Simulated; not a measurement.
## Electronic structure of C$_{5}$H$_{4}$FNS (SMILES Fc1ccc(S)cn1) in real space

Input file:

```
crystal:
  periodic: [false, false, false]
  atoms:
    - {symbol: C, position_ang: [0.689062, 0.394636, 0.169144]}
    - {symbol: C, position_ang: [-0.447678, 0.036418, 0.912916]}
    - {symbol: C, position_ang: [-1.614788, -0.251993, 0.202039]}
    - {symbol: C, position_ang: [-1.605189, -0.173458, -1.209384]}
    - {symbol: C, position_ang: [-0.392755, 0.199378, -1.829415]}
    - {symbol: F, position_ang: [1.827088, 0.678021, 0.822197]}
    - {symbol: N, position_ang: [0.726041, 0.475837, -1.147117]}
    - {symbol: S, position_ang: [-3.090715, -0.541416, -2.103117]}
    - {symbol: H, position_ang: [-0.406774, -0.011213, 2.010011]}
    - {symbol: H, position_ang: [-2.531991, -0.537610, 0.739211]}
    - {symbol: H, position_ang: [-2.564153, -0.328335, -3.341081]}
    - {symbol: H, position_ang: [-0.331704, 0.275739, -2.930485]}
basis:
  gaussian:
    orbitals: def2-SVPD
hamiltonian:
  xc: {name: PBE0}
output:
  forces: true
  orbitals: {seedname: orbitals}
```

Command:

```sh
dft run input.yaml --threads 4 --pin off --max-ram 7830MiB --events-out events.jsonl --progress --plain --runs-dir runs
```

Geometry: PBE-D3(BJ)/def2-SVP.

Level of theory: isolated molecule in a Gaussian basis; Kohn-Sham density functional theory, functional PBE0.

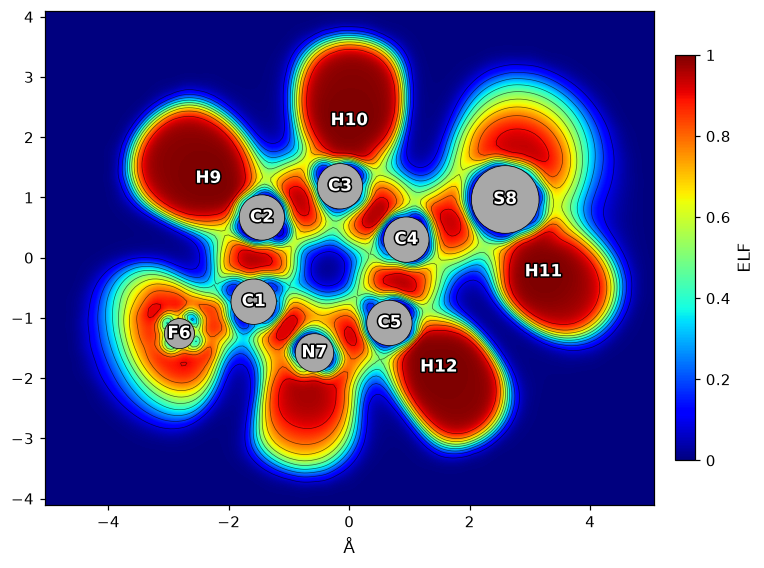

Figure 1. ELF on the molecular plane. Grey discs cover the atomic cores.

### Describe what can be read from this map.

The plane passes through C, F, N, S and H nuclei. C–N (1.32 Å): the ELF peaks at about 0.90 between the atoms; a covalent bond. C–F (1.34 Å): the ELF peaks at about 0.85 between the atoms: a polar covalent bond. C–C (1.40 Å): the ELF peaks at about 0.95 between the atoms, as expected for localised, covalent bonding. C–S (1.77 Å): the ELF peaks at about 0.95 between the atoms, as expected for a shared electron pair. C–H (1.10 Å): the ELF climbs to about 1 towards the hydrogen, as it does in any bond to H (an ordinary covalent bond to hydrogen). The ELF also peaks beside N7, F6 and S8, away from the bonds: lone-pair regions.

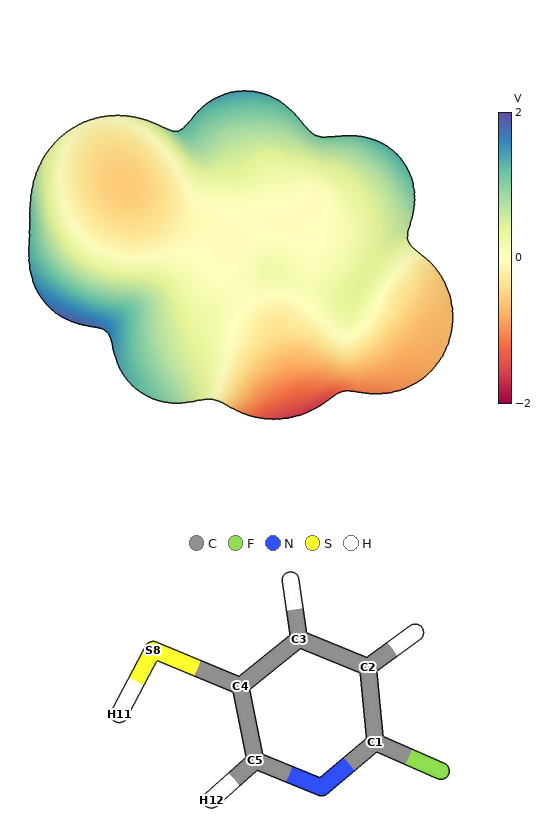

Figure 2. The electrostatic potential painted on the density surface at 0.002 e/bohr³, seen at a tilt; the colour scale runs from red (negative) to blue (positive). The bare structure is drawn below in the same view.

### Describe the electrostatic potential map.

The most negative region (about −1.6 V) lies over N7, the most positive (about +1.8 V) over H11. N7 is a likely acceptor of a hydrogen bond.

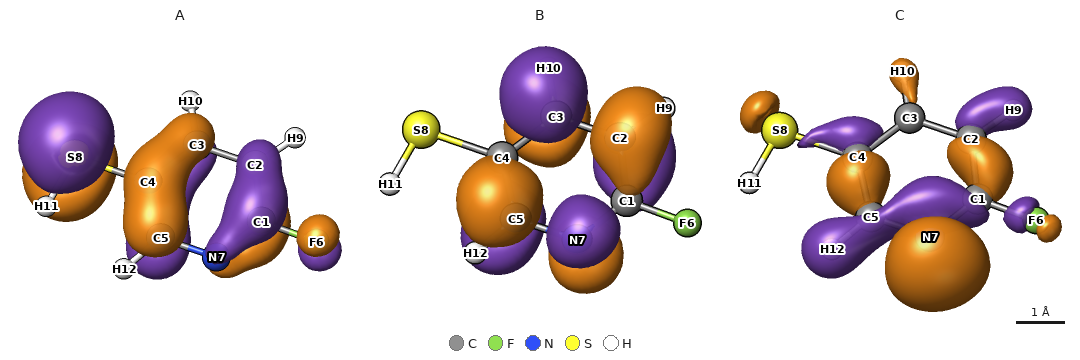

Figure 3. Three frontier orbitals at ±0.1 Å⁻³ᐟ² (orange and purple are the two phases), in no order.

### Order the three orbitals by energy and name them.

C is the HOMO−1 (−8.34 eV). By Hirshfeld shares it lies mainly on N7 (about 60 %), C5 (about 10 %) and C1 (about 10 %); it is symmetric in the molecular plane (an in-plane orbital: σ, lone-pair or in-plane π type). A is the HOMO (−6.82 eV). Its weight (Hirshfeld) is mainly on S8 (about 45 %), C4 (about 10 %), C5 (about 10 %) and C1 (about 10 %); it changes sign across the molecular plane (π type); π-bonding across C4–C5. B is the LUMO (−1.45 eV). Its weight (Hirshfeld) is mainly on C3 (about 20 %), C5 (about 20 %), N7 (about 20 %), C2 (about 15 %), C4 (about 5 %) and C1 (about 5 %); it changes sign across the molecular plane (π type); π-antibonding (a node) across C2–C3 and C5–N7.

### What is the HOMO–LUMO gap?

5.37 eV between the orbital energies.

Timing: the run behind this (12 atoms in its input) took 6.3 s of wall time on 4 threads of Arm Neoverse V1. The host was shared, and the program was a development build.
